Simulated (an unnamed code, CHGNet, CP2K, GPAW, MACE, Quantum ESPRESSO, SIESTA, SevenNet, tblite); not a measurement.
# CP2K on Ta(100)/ZrC(100) interface (56 atoms): settings against a plane-wave reference

Wanted: CP2K inputs and outputs for Ta(100)/ZrC(100) interface (56 atoms), checked against a plane-wave reference.

Method: the method is named at each step, in CP2K 2026.2.

**1. Starting point**

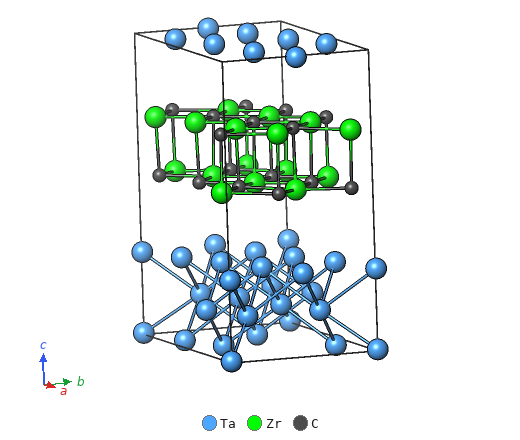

The cell as given, from the side, with the c axis up (tantalum blue, zirconium green, carbon dark grey). Bonds to atoms that aren't drawn are left out. Some periodic images of atoms are drawn too.

The cell holds 56 atoms: 24 Ta, 16 Zr and 16 C. Cell: a = 13.619 Å, b = 6.606 Å, c = 11.983 Å, α = 90.0°, β = 90.0°, γ = 104.0°. Bcc Ta(100), 3 repeat layers, 8 surface cells, strained -0.00 and +0.00 %; rock-salt ZrC(100), 2 layers, 8 cells, -0.57 and -0.57 %; outer planes 3.13 Å apart and 3.19 Å at the second interface of the periodic stack; not relaxed, displaced by a Gaussian of 0.02 Å. Then every atom was moved at random, 0.02 Å r.m.s. a Cartesian component. Regions: Ta, 24 atoms (24 Ta); ZrC, 32 atoms (16 Zr and 16 C). The structure's axis is c.

The yardstick, on the same geometry:

```
method                 : Kohn-Sham DFT, PBE, PAW, plane waves (unnamed code); cutoff 420 eV, Γ point, fermi-dirac smearing of 0.05 eV; PAW set soft_2
r.m.s. force component : 0.4773 eV/Å
longest force          : 1.566 eV/Å
pressure               : -11.57 GPa
SCF cycles             : 9
time                   : 15 s on 4 threads of Arm Neoverse V1, shared host
CPU time               : 56 s
```

**2. PBE, DZVP-UZH, 600/50 Ry, diagonalisation**

Method: Kohn-Sham DFT, PBE, GTH-PBE pseudopotentials, Gaussian and plane waves, DZVP-MOLOPT (UZH set), diagonalisation.

input.inp reads:

```
&GLOBAL
  PROJECT cell
  RUN_TYPE ENERGY_FORCE
  PRINT_LEVEL LOW
&END GLOBAL
&FORCE_EVAL
  METHOD QS
  STRESS_TENSOR ANALYTICAL
  &DFT
    BASIS_SET_FILE_NAME BASIS_MOLOPT_UZH
    POTENTIAL_FILE_NAME POTENTIAL_UZH
    &MGRID
      CUTOFF 600
      REL_CUTOFF 50
      NGRIDS 5
    &END MGRID
    &QS
      EPS_DEFAULT 1.0E-12
    &END QS
    &SCF
      SCF_GUESS ATOMIC
      EPS_SCF 1.0E-06
      MAX_SCF 200
      ADDED_MOS 42
      &DIAGONALIZATION
        ALGORITHM STANDARD
      &END DIAGONALIZATION
      &SMEAR ON
        METHOD FERMI_DIRAC
        ELECTRONIC_TEMPERATURE [K] 580
      &END SMEAR
      &MIXING
        METHOD BROYDEN_MIXING
        ALPHA 0.15
        NBROYDEN 8
      &END MIXING
      &PRINT
        &RESTART OFF
        &END RESTART
      &END PRINT
    &END SCF
    &XC
      &XC_FUNCTIONAL PBE
      &END XC_FUNCTIONAL
    &END XC
    &PRINT
      &MULLIKEN ON
      &END MULLIKEN
      &HIRSHFELD ON
        SHAPE_FUNCTION DENSITY
      &END HIRSHFELD
      &MO ON
        EIGENVALUES T
        OCCUPATION_NUMBERS T
        MO_INDEX_RANGE 273 296
        &EACH
          QS_SCF 0
        &END EACH
        ADD_LAST NUMERIC
      &END MO
    &END PRINT
  &END DFT
  &SUBSYS
    &CELL
      A 13.61860 0.00000 0.00000
      B -1.60219 6.40876 0.00000
      C 0.00000 0.00000 11.98281
    &END CELL
    &TOPOLOGY
      COORD_FILE_NAME structure.xyz
      COORD_FILE_FORMAT XYZ
    &END TOPOLOGY
    &KIND Ta
      BASIS_SET DZVP-MOLOPT-PBE-GTH-q13
      POTENTIAL GTH-PBE-q13
    &END KIND
    &KIND Zr
      BASIS_SET DZVP-MOLOPT-PBE-GTH-q12
      POTENTIAL GTH-PBE-q12
    &END KIND
    &KIND C
      BASIS_SET DZVP-MOLOPT-PBE-GTH-q4
      POTENTIAL GTH-PBE-q4
    &END KIND
  &END SUBSYS
  &PRINT
    &FORCES ON
    &END FORCES
    &STRESS_TENSOR ON
    &END STRESS_TENSOR
  &END PRINT
&END FORCE_EVAL
```

structure.xyz reads:

```xyz
56

Ta 9.58581 2.35894 11.90528
Ta 7.59284 3.66587 1.62882
Ta 6.41510 1.58771 3.33038
Ta 8.81232 5.53569 0.01270
Ta 8.40840 0.38677 1.65435
Ta 5.62353 4.77087 3.28317
Ta 6.40781 1.57438 0.01270
Ta 4.38867 2.79640 1.67771
Ta 3.19942 0.80404 3.28796
Ta 5.61185 4.81650 11.94267
Ta 3.59819 6.00462 1.64200
Ta 2.41805 4.03355 3.25693
Ta 3.25944 0.81398 11.97922
Ta 1.19126 2.06279 1.60773
Ta 0.00213 0.03506 3.27598
Ta 2.41432 3.99727 11.95837
Ta 0.39463 5.20302 1.67148
Ta 12.80793 3.23450 3.32175
Ta -1.59528 6.40184 0.06219
Ta 11.66725 1.21452 1.64081
Ta 8.80470 5.60920 3.31433
Ta -0.80631 3.22687 11.93248
Ta 10.86308 4.39692 1.63949
Ta 9.57041 2.41239 3.34129
Zr 0.03093 1.47946 6.42650
C 11.65903 2.65393 6.42482
Zr 11.59705 2.69053 8.80856
C -0.02556 1.45267 8.84727
Zr 10.44424 0.64062 6.47156
C 8.38032 1.89417 6.47024
Zr 8.37641 1.83355 8.78616
C 10.40234 0.68894 8.78352
Zr 5.63260 6.26097 6.40373
C 5.22688 1.09904 6.42195
Zr 5.19449 1.02867 8.81815
C 5.63752 6.25706 8.77130
Zr 2.36214 5.40931 6.41955
C 2.04736 0.30474 6.48630
Zr 2.01988 0.22565 8.80485
C 2.38798 5.47430 8.80449
Zr -0.76296 4.64686 6.40721
C 10.80786 5.85979 6.40805
Zr 10.83148 5.88299 8.73415
C -0.78347 4.67224 8.74386
Zr 9.61593 3.88685 6.36155
C 7.60634 5.06471 6.41020
Zr 7.61510 5.09996 8.80054
C 9.61135 3.85179 8.81240
Zr 6.43286 3.04903 6.40421
C 4.44005 4.27304 6.41140
Zr 4.43442 4.25420 8.80209
C 6.43088 3.07928 8.80820
Zr 3.17393 2.21339 6.44100
C 1.21020 3.43221 6.46676
Zr 1.21439 3.42907 8.83493
C 3.24008 2.27562 8.82570
```

On the command line:

```bash
$ OMP_NUM_THREADS=1 mpirun -np 4 cp2k.psmp -i input.inp > output.txt
```

Numbers of over 12 decimals in the logs are rounded to 6 here.

Output:

```text
CP2K| version string:                                       CP2K version 2026.2
 CP2K| Input file name                                                 input.inp
 GLOBAL| Basis set file name                                    BASIS_MOLOPT_UZH
 GLOBAL| Potential file name                                       POTENTIAL_UZH
 GLOBAL| Run type                                                   ENERGY_FORCE
 GLOBAL| Total number of message passing processes                             4
 GLOBAL| Number of threads for this process                                    1
 TOTAL NUMBERS AND MAXIMUM NUMBERS
  Total number of            - Atomic kinds:                                   3
                             - Atoms:                                         56
                             - Shell sets:                                    56
                             - Shells:                                       400
                             - Primitive Cartesian functions:                336
                             - Cartesian basis functions:                   1464
                             - Spherical basis functions:                   1248
  Maximum angular momentum of- Orbital basis functions:                        3
                             - Local part of the GTH pseudopotential:          2
                             - Non-local part of the GTH pseudopotential:      4
 SCF PARAMETERS         Density guess:                                    ATOMIC
                        max_scf:                                             200
                        eps_scf:                                        1.00E-06
                        added MOs                                        42    0
                        Mixing method:                            BROYDEN_MIXING
                                                charge density mixing in g-space
                        Smear method:                                FERMI_DIRAC
                        Electronic temperature [K]:                        580.0
                        Electronic temperature [a.u.]:                  1.84E-03
                        Accuracy threshold:                             1.00E-10
 Extrapolation method: initial_guess
 Number of electrons:                                                        568
 Number of occupied orbitals:                                                284
 Number of molecular orbitals:                                               326
 Number of orbital functions:                                               1248
 Number of independent orbital functions:                                   1248
 SCF WAVEFUNCTION OPTIMIZATION
  Step     Update method      Convergence         Total energy    Change
     1 NoMix/Diag. 0.15E+00     1.30743046     -2246.5604778807 -2.25E+03
     2 Broy./Diag. 0.15E+00     0.23096529     -2234.8098968812  1.18E+01
     3 Broy./Diag. 0.15E+00     0.41968027     -2236.6555133524 -1.85E+00
     4 Broy./Diag. 0.15E+00     0.12838658     -2237.8304451298 -1.17E+00
[...]
21 Broy./Diag. 0.15E+00     0.00000100     -2233.2140305868  5.06E-05
    22 Broy./Diag. 0.15E+00     0.00000063     -2233.2140190116  1.16E-05
  *** SCF run converged in    22 steps ***
  Electronic density on regular grids:       -567.9999999999        0.0000000001
  Core density on regular grids:              567.9999999994       -0.0000000006
  Total charge density on r-space grids:       -0.0000000005
  Total charge density g-space grids:          -0.0000000005
  Overlap energy of the core charge distribution:               9.07792e-09
  Self energy of the core charge distribution:              -3655.306897
  Core Hamiltonian energy:                                    808.994957
  Hartree energy:                                             897.634754
  Exchange-correlation energy:                               -284.521975
  Electronic entropic energy:                                  -0.014859
  Fermi energy:                                                 0.367822
  Total energy:                                             -2233.214019
  Total energy (extrapolated to T->0):                      -2233.206590
 MO| EIGENVALUES AND OCCUPATION NUMBERS
 MO|
 MO|  Index      Eigenvalue [a.u.]        Eigenvalue [eV]             Occupation
 MO|    273               0.349873               9.520518               1.999886
 MO|    274               0.350589               9.540009               1.999832
 MO|    275               0.351962               9.577365               1.999644
[...]
MO|    295               0.388156              10.562252               0.000031
 MO|    296               0.390634              10.629690               0.000008
 MO| Sum:                                                             568.000000
 MO| E(Fermi):            0.367822 a.u.         10.008941 eV
 !-----------------------------------------------------------------------------!
                     Mulliken Population Analysis
 #  Atom  Element  Kind  Atomic population                           Net charge
       1     Ta       1         12.835641                              0.164359
       2     Ta       1         13.098285                             -0.098285
       3     Ta       1         12.859239                              0.140761
[...]
55     Zr       2         11.752295                              0.247705
      56     C        3          4.331010                             -0.331010
 # Total charge                            568.000000                  0.000000
 !-----------------------------------------------------------------------------!
 !-----------------------------------------------------------------------------!
                           Hirshfeld Charges
  #Atom  Element  Kind  Ref Charge     Population                    Net charge
      1       Ta     1      13.000         12.870                         0.130
      2       Ta     1      13.000         13.076                        -0.076
      3       Ta     1      13.000         12.883                         0.117
[...]
55       Zr     2      12.000         11.767                         0.233
     56       C      3       4.000          4.313                        -0.313
  Total Charge                                                            0.000
 !-----------------------------------------------------------------------------!
 ENERGY| Total FORCE_EVAL ( QS ) energy [hartree]          -2233.214036
 FORCES| Atomic forces [hartree/bohr]
 FORCES|   Atom     x               y               z               |f|
 FORCES|      1  8.54424522E-03  8.81505937E-03  2.83328361E-02   3.08781314E-02
 FORCES|      2  4.00184479E-03 -2.64545052E-02  1.87816558E-03   2.68213183E-02
 FORCES|      3 -2.96093931E-03 -1.61141836E-03 -2.26156354E-02   2.28654936E-02
[...]
FORCES|     55 -3.90685932E-03  7.14829444E-03  4.96401325E-03   9.53955401E-03
 FORCES|     56 -5.26451753E-03 -1.02807493E-02 -1.37248332E-02   1.79382273E-02
 FORCES| Sum    -4.75162108E-06  3.91381859E-05 -6.46208108E-05
 FORCES| Total atomic force                                       7.56982476E-05
 STRESS| Analytical stress tensor [bar]
 STRESS|                        x                   y                   z
 STRESS|      x       -1.01197831164E+05  -5.41885196584E+03   2.16416949990E+04
 STRESS|      y       -5.41885196584E+03  -8.16138972348E+04   1.52504109439E+04
 STRESS|      z        2.16416949990E+04   1.52504109439E+04  -1.48240627601E+05
 STRESS| 1/3 Trace                                            -1.10350785333E+05
```

Banners, paths, timers and routine set-up lines are dropped from the logs unmarked, and long logs keep their key lines alone; longer cuts are marked.

Compared with the plane-wave run:

```
r.m.s. force component                  : 0.4849 eV/Å
r.m.s. difference of force components   : 43.57 meV/Å
longest difference of force vectors     : 150.9 meV/Å
force difference over r.m.s. force      : 9.127 %
slope of forces against the reference's : 1.012
correlation of force components         : 0.996
pressure                                : -11.04 GPa
pressure difference                     : 0.5346 GPa
```

Length of the force difference by element (eV/Å):

```tsv
element	atoms	mean	most
C	16	0.027	0.038
Ta	24	0.023	0.038
Zr	16	0.13	0.15
```

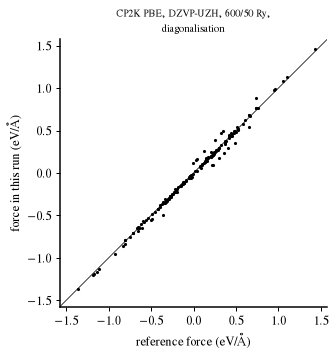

Force components against those of the reference; the line marks equality.

The surroundings of Ta2, whose charge lies farthest from its element's mean, nearest first, numbered as they follow in the input and with coordinates relative to it.

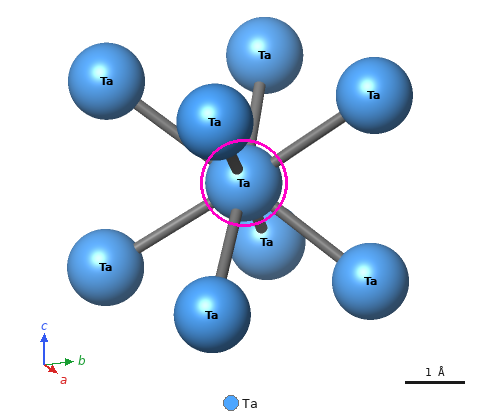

The atoms of the table, within 2.9 Å (arrows a, b, c point along x, y, z); some may hide others; the central atom is ringed.

```tsv
atom	x	y	z	distance (Å)	Hirshfeld charge (e)	Fx	Fy	Fz (eV/Å)
Ta2	0.00	0.00	0.00	0.00	-0.08	0.21	-1.36	0.10
Ta4	1.22	1.87	-1.62	2.76	0.11	0.38	0.76	0.69
Ta6	-1.97	1.10	1.65	2.80	0.11	-0.42	0.08	-0.68
Ta10	-1.98	1.15	-1.67	2.83	0.12	0.23	0.25	1.13
Ta21	1.21	1.94	1.69	2.84	0.12	-0.27	-0.40	-0.95
Ta7	-1.19	-2.09	-1.62	2.90	0.11	0.27	0.52	0.68
Ta24	1.98	-1.25	1.71	2.90	0.12	-0.35	-0.30	-1.19
Ta1	1.99	-1.31	-1.71	2.93	0.13	0.44	0.45	1.46
Ta3	-1.18	-2.08	1.70	2.93	0.12	-0.15	-0.08	-1.16
```

Forces lie 9.1 % from the reference's.

The difference per atom is largest on Zr (0.13 eV/Å on average, against 0.027 on C).

(Part 1 of 2 ends here.)

[Also dropped from logs without a mark: logging warnings of Python, and SIESTA's first energy breakdown and zero terms.]

[Logs are printed without paths, hosts, clocks, repeated set-up lines and the standing remarks that a program may print on its own settings, such as how far it seeks lower states.]

[Hosts, paths, dates, database ids (printed as entryN), source tags and the programs' standing remarks are cut or masked in the printed files.]

[This study's Quantum ESPRESSO runs used version 7.5.]
